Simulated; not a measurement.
**Geometry relaxation of Li$_{3}$Be$_{2}$ (part 1 of 2)**

- system: Li$_{3}$Be$_{2}$ (5 atoms in the cell)
- method: DFT PBE, scalar-relativistic, plane waves, PAW, no spin polarisation

The structure was made by a generator, so it may or may not be a known phase. Figures and captions count atoms from 1; the log counts them from 0 in places.

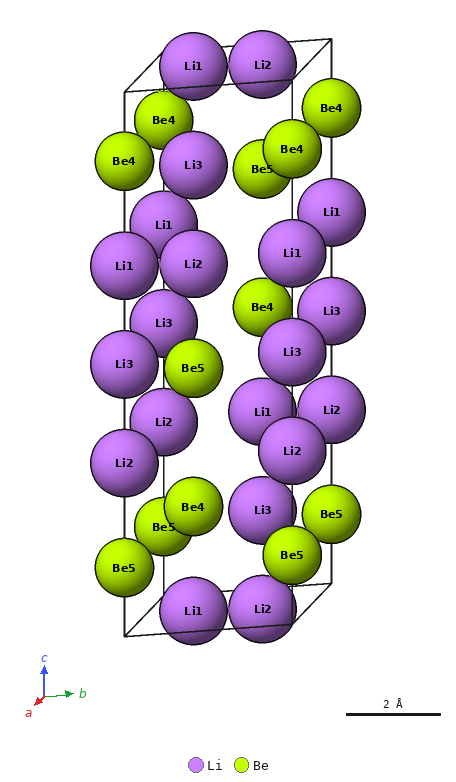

The input geometry (spheres-only view of the cell 3 times as large as that of the calculation, set on its symmetry axes, seen slightly off an axis; atoms are numbered from 1 in the order of the input). An atom can appear more than once, as a periodic image.

The input:
```yaml
crystal:
  lattice:
    - [1.87128113, 1.08038466, 3.98513688]
    - [-1.87128113, 1.08038466, 3.98513688]
    - [0.0, -2.16076933, 3.98513688]
  atoms:
    - { symbol: Li, position: [0.68122355, 0.68122355, 0.68122355] }
    - { symbol: Li, position: [0.31877645, 0.31877645, 0.31877645] }
    - { symbol: Li, position: [0.5, 0.5, 0.5] }
    - { symbol: Be, position: [0.87310182, 0.87310182, 0.87310182] }
    - { symbol: Be, position: [0.12689818, 0.12689818, 0.12689818] }
basis:
  ecutwfc: 420
kpoints:
  mp_grid: { grid: [6, 6, 6] }
hamiltonian:
  xc: pbe
scf:
  occupations: { method: gaussian, width: 0.1 }
  lower_state_search: "off"
output:
  forces: true
  stress: true
  eigenvalues: true
relax:
  adjacent_minimum: "off"
  f_tol: 0.04
  max_steps: 70
  cell: { stress_tol: 0.4 }
```

Launch command:
```bash
dft run input.yaml --threads 1 --pin off --max-ram 2560MiB --backend cpu --events-out ev --progress --plain --runs-dir out
```

The program's output:
```
Engine: dft, x86_64-unknown-linux-gnu
Pseudopotentials: kind: paw
Pseudopotential: Li, paw, valence charge 3, recommended cutoff 420 eV (normal), Li.paw
Pseudopotential: Be, paw, valence charge 2, recommended cutoff 420 eV (normal), Be.paw
Functional definition: PBE
  parameter kappa = 0.804
  parameter beta = 0.06672455060314922
  exchange = pbe_x(kappa = kappa, mu = beta*pi^2/3)
  correlation = pbe_c(beta = beta)
Crystal: 5 atoms, lattice volume = 48.341 Å³
Basis set: ecut = 420 eV, 955 PW (Γ), exchange–correlation on 64×64×64 points (8 copies of the dense FFT grid, shifted against one another)
Bands: 12, of which v1, the nominal top of the filled ones, is band 7 counted from 1 (6 counted from 0)
Symmetry: 12 space group operations
Space group: R-3m (ITA 166), of the structure as read, at distance tolerance 3.6e-5 Å
k-points: 32 of 216
Non-local potential: Li, projectors of the file, l = 0: 3, l = 1: 2, l = 2: 1
Non-local potential: Be, projectors of the file, l = 0: 2, l = 1: 2, l = 2: 1
PAW form: soft (Blöchl's): semilocal exchange-correlation on the pseudo side does not see the compensation charge
PAW one-centre angular grid: Li, 110 points (default); XC on 64 Gauss nodes
PAW one-centre angular grid: Be, 110 points (default); XC on 64 Gauss nodes
Initial density: superposition of atomic densities (neutral atoms: chi_scale 0, normalization atom), corrected by the library's trained network
Initial wavefunctions: pseudopotential atomic-orbital guess
Functional: x = pbe(κ = 0.804, μ = 0.2195149727645171), c = pbe(β = 0.06672455060314922)
SCF iter   1: F=—  HF=-797.529014 eV  |F-HF|=—  |Δ(HF+E_count)|=         —  Δρ=2.10e-3  dr2=3.17e-3  ethr=1.77e-3  ⟨swp⟩=5.0  Hψ=2275  notcnv=0
preconditioner: auto → none  [metal: Δε(μ)=0.039 eV  Ē_g=7.573 eV  σ=0.100 eV  W_gap=0.21  n_scr=8 (ndim 8)  ℏωp=14.1 eV  f_vac=0.000  D(μ)=1.68/eV (n_scr^D=14)  sad-step TF]
SCF iter   2: F=—  HF=-797.528537 eV  |F-HF|=—  |Δ(HF+E_count)|=   4.77e-4  Δρ=1.37e-3  dr2=1.38e-3  ethr=2.43e-5  ⟨swp⟩=1.0  Hψ=640  notcnv=0
SCF iter   3: F=—  HF=-797.528180 eV  |F-HF|=—  |Δ(HF+E_count)|=   3.57e-4  Δρ=8.17e-5  dr2=4.56e-6  ethr=1.06e-5  ⟨swp⟩=2.4  Hψ=464  notcnv=0
SCF iter   4: F=—  HF=-797.528188 eV  |F-HF|=—  |Δ(HF+E_count)|=   8.18e-6  Δρ=3.70e-5  dr2=1.90e-6  ethr=3.51e-8  ⟨swp⟩=2.1  Hψ=456  notcnv=0
iter 5 did not close the SCF: its close was put off for the readings that it lacked (scf_convergence_deferred on its scf_iter line)
SCF iter   5: F=-797.528188 eV  HF=-797.528188 eV  |F-HF|=2.38e-8  |Δ(HF+E_count)|=   5.62e-7  Δρ=8.28e-6  dr2=2.41e-8  ethr=1.46e-8  ⟨swp⟩=2.0  Hψ=428  notcnv=0
SCF iter   6: F=-797.528188 eV  HF=-797.528188 eV  |F-HF|=6.68e-11  |Δ(HF+E_count)|=   2.75e-8  Δρ=8.12e-7  dr2=3.38e-10  ethr=1.85e-10  ⟨swp⟩=4.4  Hψ=1442  notcnv=0
SCF 1 converged in 6 iterations: F = -797.528188 eV  dr2 = 3.38e-10
  greatest PAW one-centre occupation: 1.000 electrons in one spin orbital (limit 2), on the Li atom at site 2 (counted from 0), in its partial waves of l = 0
relax step   1: F+E_penalty+E_count = -797.52818772 eV  Δ(F+E_penalty+E_count) = +0.000e0 eV  max|allowed force component| = 3.316e-1 eV/Å  Δτ_max = 0.0000 Å  P = +13.691 GPa  Ω = 48.341 Å³  (6 SCF iters, dr2 threshold 1.00e-7 eV, accepted)
Crystal: 5 atoms, lattice volume = 54.227 Å³
Basis set: ecut = 420 eV, 1075 PW (Γ), exchange–correlation on 64×64×64 points (8 copies of the dense FFT grid, shifted against one another)
Initial density: handed on by an earlier stage of this run
Initial wavefunctions: those handed on with the density
iter 1 solved again at ethr=1.54e-4 eV; its pass at ethr=3.10e-3 eV (dr2=2.00e-2 eV) is discarded
SCF iter   1: F=—  HF=-797.906129 eV  |F-HF|=—  |Δ(HF+E_count)|=         —  Δρ=3.88e-3  dr2=2.00e-2  ethr=1.54e-4  ⟨swp⟩=1.0  Hψ=2826  notcnv=0
preconditioner: auto → none  [insulator: Δε(μ)=0.157 eV  Ē_g=7.053 eV  σ=0.100 eV  W_gap=0.55  n_scr=14 (ndim 8)  ℏωp=13.3 eV  f_vac=0.000  D(μ)=1.38/eV (n_scr^D=14)  ε∞_Penn≈4.6]
SCF iter   2: F=—  HF=-797.897557 eV  |F-HF|=—  |Δ(HF+E_count)|=   8.57e-3  Δρ=9.73e-4  dr2=6.22e-4  ethr=1.54e-4  ⟨swp⟩=2.0  Hψ=462  notcnv=0
SCF iter   3: F=—  HF=-797.896955 eV  |F-HF|=—  |Δ(HF+E_count)|=   6.02e-4  Δρ=3.81e-4  dr2=5.38e-5  ethr=4.78e-6  ⟨swp⟩=2.6  Hψ=533  notcnv=0
SCF iter   4: F=—  HF=-797.896870 eV  |F-HF|=—  |Δ(HF+E_count)|=   8.48e-5  Δρ=8.25e-5  dr2=1.99e-6  ethr=4.14e-7  ⟨swp⟩=2.2  Hψ=549  notcnv=0
SCF iter   5: F=-797.896868 eV  HF=-797.896868 eV  |F-HF|=7.60e-10  |Δ(HF+E_count)|=   1.36e-6  Δρ=5.51e-6  dr2=6.16e-9  ethr=3.85e-9  ⟨swp⟩=5.1  Hψ=1818  notcnv=0
SCF 2 converged in 5 iterations: F = -797.896868 eV  dr2 = 6.16e-9
relax step   2: F+E_penalty+E_count = -797.89686848 eV  Δ(F+E_penalty+E_count) = -3.687e-1 eV  max|allowed force component| = 2.813e-1 eV/Å  Δτ_max = 0.0232 Å  P = +5.691 GPa  Ω = 54.227 Å³  energy of the carried Pulay correction = -5.485e-4 eV  (5 SCF iters, dr2 threshold 5.00e-7 eV, accepted)
Crystal: 5 atoms, lattice volume = 59.308 Å³
Basis set: ecut = 420 eV, 1167 PW (Γ), exchange–correlation on 64×64×64 points (8 copies of the dense FFT grid, shifted against one another)
iter 1 solved again at ethr=1.22e-4 eV; its pass at ethr=3.10e-3 eV (dr2=1.59e-2 eV) is discarded
SCF iter   1: F=—  HF=-798.052752 eV  |F-HF|=—  |Δ(HF+E_count)|=         —  Δρ=3.15e-3  dr2=1.60e-2  ethr=1.22e-4  ⟨swp⟩=1.0  Hψ=2955  notcnv=0
preconditioner: auto → Kerker (q_TF=auto, 2.119 Å⁻¹)  [metal: Δε(μ)=0.019 eV  Ē_g=6.649 eV  σ=0.100 eV  W_gap=0.11  n_scr=14 (ndim 8)  ℏωp=12.8 eV  f_vac=0.000  D(μ)=1.97/eV (n_scr^D=14)]
SCF iter   2: F=—  HF=-798.048855 eV  |F-HF|=—  |Δ(HF+E_count)|=   3.90e-3  Δρ=1.86e-3  dr2=5.89e-3  ethr=1.22e-4  ⟨swp⟩=1.0  Hψ=384  notcnv=0
SCF iter   3: F=—  HF=-798.046842 eV  |F-HF|=—  |Δ(HF+E_count)|=   2.01e-3  Δρ=2.07e-4  dr2=3.54e-5  ethr=4.53e-5  ⟨swp⟩=2.1  Hψ=454  notcnv=0
SCF iter   4: F=—  HF=-798.046792 eV  |F-HF|=—  |Δ(HF+E_count)|=   5.07e-5  Δρ=9.23e-5  dr2=5.14e-6  ethr=2.73e-7  ⟨swp⟩=2.2  Hψ=528  notcnv=0
SCF iter   5: F=-798.046792 eV  HF=-798.046792 eV  |F-HF|=2.26e-7  |Δ(HF+E_count)|=   9.95e-8  Δρ=2.12e-5  dr2=3.46e-7  ethr=3.85e-9  ⟨swp⟩=4.1  Hψ=1867  notcnv=0
SCF 3 converged in 5 iterations: F = -798.046792 eV  dr2 = 3.46e-7
relax step   3: F+E_penalty+E_count = -798.04679155 eV  Δ(F+E_penalty+E_count) = -1.499e-1 eV  max|allowed force component| = 1.730e-1 eV/Å  Δτ_max = 0.0735 Å  P = +1.191 GPa  Ω = 59.308 Å³  energy of the carried Pulay correction = -9.739e-4 eV  (5 SCF iters, dr2 threshold 5.00e-7 eV, accepted)
Crystal: 5 atoms, lattice volume = 61.040 Å³
Basis set: ecut = 420 eV, 1185 PW (Γ), exchange–correlation on 64×64×64 points (8 copies of the dense FFT grid, shifted against one another)
iter 1 solved again at ethr=5.28e-5 eV; its pass at ethr=3.10e-3 eV (dr2=6.86e-3 eV) is discarded
SCF iter   1: F=—  HF=-798.084735 eV  |F-HF|=—  |Δ(HF+E_count)|=         —  Δρ=2.27e-3  dr2=6.80e-3  ethr=5.28e-5  ⟨swp⟩=1.2  Hψ=3065  notcnv=0
preconditioner: auto → Kerker (q_TF=auto, 2.108 Å⁻¹)  [metal: Δε(μ)=0.044 eV  Ē_g=6.519 eV  σ=0.100 eV  W_gap=0.24  n_scr=14 (ndim 8)  ℏωp=12.6 eV  f_vac=0.000  D(μ)=1.79/eV (n_scr^D=14)]
SCF iter   2: F=—  HF=-798.083814 eV  |F-HF|=—  |Δ(HF+E_count)|=   9.21e-4  Δρ=1.41e-3  dr2=2.90e-3  ethr=5.23e-5  ⟨swp⟩=1.0  Hψ=384  notcnv=0
SCF iter   3: F=—  HF=-798.083131 eV  |F-HF|=—  |Δ(HF+E_count)|=   6.82e-4  Δρ=1.67e-4  dr2=1.35e-5  ethr=2.23e-5  ⟨swp⟩=2.0  Hψ=464  notcnv=0
SCF iter   4: F=—  HF=-798.083162 eV  |F-HF|=—  |Δ(HF+E_count)|=   3.10e-5  Δρ=3.65e-5  dr2=1.76e-6  ethr=1.04e-7  ⟨swp⟩=2.5  Hψ=551  notcnv=0
SCF iter   5: F=-798.083162 eV  HF=-798.083162 eV  |F-HF|=7.17e-9  |Δ(HF+E_count)|=   3.83e-7  Δρ=5.56e-6  dr2=2.24e-8  ethr=3.85e-9  ⟨swp⟩=5.5  Hψ=1915  notcnv=0
SCF 4 converged in 5 iterations: F = -798.083162 eV  dr2 = 2.24e-8
relax step   4: F+E_penalty+E_count = -798.08316198 eV  Δ(F+E_penalty+E_count) = -3.637e-2 eV  max|allowed force component| = 1.270e-1 eV/Å  Δτ_max = 0.0731 Å  P = +0.025 GPa  Ω = 61.040 Å³  energy of the carried Pulay correction = -1.110e-3 eV  (5 SCF iters, dr2 threshold 5.00e-7 eV, accepted)
Crystal: 5 atoms, lattice volume = 61.666 Å³
Basis set: ecut = 420 eV, 1183 PW (Γ), exchange–correlation on 64×64×64 points (8 copies of the dense FFT grid, shifted against one another)
iter 1 solved again at ethr=3.04e-4 eV; its pass at ethr=3.10e-3 eV (dr2=3.95e-2 eV) is discarded
SCF iter   1: F=—  HF=-798.158218 eV  |F-HF|=—  |Δ(HF+E_count)|=         —  Δρ=5.26e-3  dr2=3.99e-2  ethr=3.04e-4  ⟨swp⟩=1.0  Hψ=3317  notcnv=0
preconditioner: auto → Kerker (q_TF=auto, 2.105 Å⁻¹)  [metal: Δε(μ)=0.072 eV  Ē_g=6.470 eV  σ=0.100 eV  W_gap=0.38  n_scr=14 (ndim 8)  ℏωp=12.5 eV  f_vac=0.000  D(μ)=1.64/eV (n_scr^D=14)]
SCF iter   2: F=—  HF=-798.151912 eV  |F-HF|=—  |Δ(HF+E_count)|=   6.31e-3  Δρ=3.25e-3  dr2=1.63e-2  ethr=3.04e-4  ⟨swp⟩=1.0  Hψ=384  notcnv=0
SCF iter   3: F=—  HF=-798.147402 eV  |F-HF|=—  |Δ(HF+E_count)|=   4.51e-3  Δρ=3.11e-4  dr2=7.01e-5  ethr=1.26e-4  ⟨swp⟩=2.0  Hψ=462  notcnv=0
SCF iter   4: F=—  HF=-798.147389 eV  |F-HF|=—  |Δ(HF+E_count)|=   1.24e-5  Δρ=1.19e-4  dr2=1.35e-5  ethr=5.39e-7  ⟨swp⟩=2.0  Hψ=491  notcnv=0
SCF iter   5: F=—  HF=-798.147386 eV  |F-HF|=—  |Δ(HF+E_count)|=   3.11e-6  Δρ=2.39e-5  dr2=5.29e-7  ethr=1.04e-7  ⟨swp⟩=2.2  Hψ=520  notcnv=0
SCF iter   6: F=-798.147386 eV  HF=-798.147386 eV  |F-HF|=3.61e-9  |Δ(HF+E_count)|=   3.43e-7  Δρ=4.47e-6  dr2=1.47e-8  ethr=3.85e-9  ⟨swp⟩=5.2  Hψ=1777  notcnv=0
SCF 5 converged in 6 iterations: F = -798.147386 eV  dr2 = 1.47e-8
relax step   5: F+E_penalty+E_count = -798.14738571 eV  Δ(F+E_penalty+E_count) = -6.422e-2 eV  max|allowed force component| = 2.255e-1 eV/Å  Δτ_max = 0.1591 Å  P = -0.503 GPa  Ω = 61.666 Å³  energy of the carried Pulay correction = -1.158e-3 eV  (6 SCF iters, dr2 threshold 5.00e-7 eV, accepted)
Crystal: 5 atoms, lattice volume = 61.234 Å³
Basis set: ecut = 420 eV, 1177 PW (Γ), exchange–correlation on 64×64×64 points (8 copies of the dense FFT grid, shifted against one another)
iter 1 solved again at ethr=1.13e-3 eV; its pass at ethr=3.10e-3 eV (dr2=1.47e-1 eV) is discarded
SCF iter   1: F=—  HF=-798.267761 eV  |F-HF|=—  |Δ(HF+E_count)|=         —  Δρ=9.97e-3  dr2=1.48e-1  ethr=1.13e-3  ⟨swp⟩=1.0  Hψ=3391  notcnv=0
preconditioner: auto → Kerker (q_TF=auto, 2.107 Å⁻¹)  [metal: Δε(μ)=0.081 eV  Ē_g=6.556 eV  σ=0.100 eV  W_gap=0.42  n_scr=14 (ndim 8)  ℏωp=12.6 eV  f_vac=0.000  D(μ)=1.79/eV (n_scr^D=14)]
SCF iter   2: F=—  HF=-798.235164 eV  |F-HF|=—  |Δ(HF+E_count)|=   3.26e-2  Δρ=5.88e-3  dr2=5.44e-2  ethr=1.13e-3  ⟨swp⟩=1.0  Hψ=384  notcnv=0
SCF iter   3: F=—  HF=-798.216952 eV  |F-HF|=—  |Δ(HF+E_count)|=   1.82e-2  Δρ=5.10e-4  dr2=2.66e-4  ethr=4.18e-4  ⟨swp⟩=2.0  Hψ=614  notcnv=0
SCF iter   4: F=—  HF=-798.216883 eV  |F-HF|=—  |Δ(HF+E_count)|=   6.87e-5  Δρ=1.20e-4  dr2=1.93e-5  ethr=2.05e-6  ⟨swp⟩=2.1  Hψ=521  notcnv=0
SCF iter   5: F=—  HF=-798.216876 eV  |F-HF|=—  |Δ(HF+E_count)|=   7.23e-6  Δρ=2.90e-5  dr2=8.46e-7  ethr=1.49e-7  ⟨swp⟩=2.3  Hψ=576  notcnv=0
SCF iter   6: F=-798.216876 eV  HF=-798.216876 eV  |F-HF|=2.59e-8  |Δ(HF+E_count)|=   3.57e-7  Δρ=9.36e-6  dr2=8.09e-8  ethr=3.85e-9  ⟨swp⟩=5.8  Hψ=1858  notcnv=0
SCF 6 converged in 6 iterations: F = -798.216876 eV  dr2 = 8.09e-8
  greatest PAW one-centre occupation: 1.000 electrons in one spin orbital (limit 2), on the Li atom at site 1 (counted from 0), in its partial waves of l = 0
relax step   6: F+E_penalty+E_count = -798.21687588 eV  Δ(F+E_penalty+E_count) = -6.949e-2 eV  max|allowed force component| = 1.186e-1 eV/Å  Δτ_max = 0.1954 Å  P = +0.773 GPa  Ω = 61.234 Å³  energy of the carried Pulay correction = -1.125e-3 eV  (6 SCF iters, dr2 threshold 5.00e-7 eV, accepted)
Crystal: 5 atoms, lattice volume = 61.593 Å³
Basis set: ecut = 420 eV, 1189 PW (Γ), exchange–correlation on 64×64×64 points (8 copies of the dense FFT grid, shifted against one another)
iter 1 solved again at ethr=1.77e-4 eV; its pass at ethr=3.10e-3 eV (dr2=2.31e-2 eV) is discarded
SCF iter   1: F=—  HF=-798.222892 eV  |F-HF|=—  |Δ(HF+E_count)|=         —  Δρ=3.95e-3  dr2=2.16e-2  ethr=1.77e-4  ⟨swp⟩=1.0  Hψ=3032  notcnv=0
preconditioner: auto → Kerker (q_TF=auto, 2.105 Å⁻¹)  [metal: Δε(μ)=0.055 eV  Ē_g=6.495 eV  σ=0.100 eV  W_gap=0.30  n_scr=14 (ndim 8)  ℏωp=12.5 eV  f_vac=0.000  D(μ)=1.76/eV (n_scr^D=14)]
SCF iter   2: F=—  HF=-798.218288 eV  |F-HF|=—  |Δ(HF+E_count)|=   4.60e-3  Δρ=2.34e-3  dr2=7.92e-3  ethr=1.66e-4  ⟨swp⟩=1.0  Hψ=384  notcnv=0
SCF iter   3: F=—  HF=-798.215649 eV  |F-HF|=—  |Δ(HF+E_count)|=   2.64e-3  Δρ=1.84e-4  dr2=3.72e-5  ethr=6.09e-5  ⟨swp⟩=2.0  Hψ=453  notcnv=0
SCF iter   4: F=—  HF=-798.215616 eV  |F-HF|=—  |Δ(HF+E_count)|=   3.28e-5  Δρ=7.82e-5  dr2=5.98e-6  ethr=2.86e-7  ⟨swp⟩=2.4  Hψ=556  notcnv=0
SCF iter   5: F=-798.215614 eV  HF=-798.215615 eV  |F-HF|=2.07e-7  |Δ(HF+E_count)|=   1.31e-6  Δρ=1.91e-5  dr2=3.38e-7  ethr=3.85e-9  ⟨swp⟩=4.2  Hψ=1951  notcnv=0
SCF 7 converged in 5 iterations: F = -798.215614 eV  dr2 = 3.38e-7
relax step   7: F+E_penalty+E_count = -798.21561431 eV  Δ(F+E_penalty+E_count) = +1.262e-3 eV  max|allowed force component| = 1.581e-1 eV/Å  Δτ_max = 0.0722 Å  P = -0.228 GPa  Ω = 61.593 Å³  energy of the carried Pulay correction = -1.153e-3 eV  (5 SCF iters, dr2 threshold 5.00e-7 eV, rejected (line search))
Crystal: 5 atoms, lattice volume = 61.638 Å³
Basis set: ecut = 420 eV, 1195 PW (Γ), exchange–correlation on 64×64×64 points (8 copies of the dense FFT grid, shifted against one another)
iter 1 solved again at ethr=1.18e-4 eV; its pass at ethr=3.10e-3 eV (dr2=1.53e-2 eV) is discarded
SCF iter   1: F=—  HF=-798.231241 eV  |F-HF|=—  |Δ(HF+E_count)|=         —  Δρ=3.39e-3  dr2=1.74e-2  ethr=1.18e-4  ⟨swp⟩=1.0  Hψ=2895  notcnv=0
preconditioner: auto → Kerker (q_TF=auto, 2.105 Å⁻¹)  [metal: Δε(μ)=0.085 eV  Ē_g=6.510 eV  σ=0.100 eV  W_gap=0.42  n_scr=14 (ndim 8)  ℏωp=12.5 eV  f_vac=0.000  D(μ)=1.74/eV (n_scr^D=14)]
SCF iter   2: F=—  HF=-798.227504 eV  |F-HF|=—  |Δ(HF+E_count)|=   3.74e-3  Δρ=2.01e-3  dr2=6.43e-3  ethr=1.18e-4  ⟨swp⟩=1.0  Hψ=384  notcnv=0
SCF iter   3: F=—  HF=-798.225355 eV  |F-HF|=—  |Δ(HF+E_count)|=   2.15e-3  Δρ=1.67e-4  dr2=2.96e-5  ethr=4.95e-5  ⟨swp⟩=2.0  Hψ=452  notcnv=0
SCF iter   4: F=—  HF=-798.225343 eV  |F-HF|=—  |Δ(HF+E_count)|=   1.12e-5  Δρ=5.04e-5  dr2=2.81e-6  ethr=2.28e-7  ⟨swp⟩=2.2  Hψ=580  notcnv=0
SCF iter   5: F=—  HF=-798.225343 eV  |F-HF|=—  |Δ(HF+E_count)|=   1.01e-7  Δρ=1.26e-5  dr2=1.72e-7  ethr=2.16e-8  ⟨swp⟩=2.1  Hψ=578  notcnv=0
SCF iter   6: F=—  HF=-798.225343 eV  |F-HF|=—  |Δ(HF+E_count)|=   6.26e-8  Δρ=2.84e-6  dr2=6.82e-9  ethr=1.32e-9  ⟨swp⟩=2.2  Hψ=504  notcnv=0
SCF iter   7: F=-798.225343 eV  HF=-798.225343 eV  |F-HF|=4.02e-11  |Δ(HF+E_count)|=   1.12e-9  Δρ=4.53e-7  dr2=1.54e-10  ethr=2.46e-11  ⟨swp⟩=4.1  Hψ=1138  notcnv=0
SCF 8 converged in 7 iterations: F = -798.225343 eV  dr2 = 1.54e-10
relax step   8: F+E_penalty+E_count = -798.22534310 eV  Δ(F+E_penalty+E_count) = -8.467e-3 eV  max|allowed force component| = 3.417e-2 eV/Å  Δτ_max = 0.0207 Å  P = +0.275 GPa  Ω = 61.638 Å³  energy of the carried Pulay correction = -1.156e-3 eV  (7 SCF iters, accepted)
```

Timing: the PBE cell relaxation behind this (5 atoms in its input) needed 4.9 s of wall time on one thread of AMD EPYC 9R45 (Zen 5), with a peak memory of 0.38 GiB. The host was shared with other jobs. The program was a development build.
